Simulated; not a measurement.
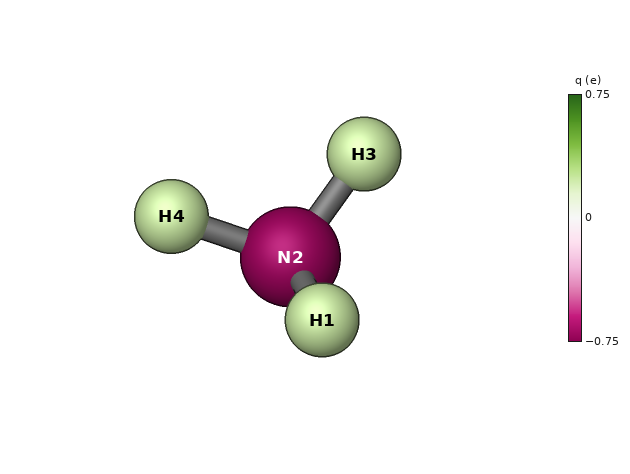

Atoms are coloured by their Mulliken charges. The computed structure is the end point of a PBE0-D4/def2-TZVP optimisation. Method: RKS PBE0-D4/def2-TZVP.

Give the Mulliken charges atom by atom.

```json
{"atom": "H1", "value (e)": "0.23"}
{"atom": "N2", "value (e)": "−0.70"}
{"atom": "H3", "value (e)": "0.23"}
{"atom": "H4", "value (e)": "0.23"}
```

Mulliken values depend strongly on the basis set and can even reverse the polarity of a bond.

Timing: the PBE0-D4/def2-TZVP relaxation behind this (4 atoms in its input) took 0.81 s (wall time) on 4 threads of AMD EPYC 7R13. The host was shared with other jobs. The program was a development build.
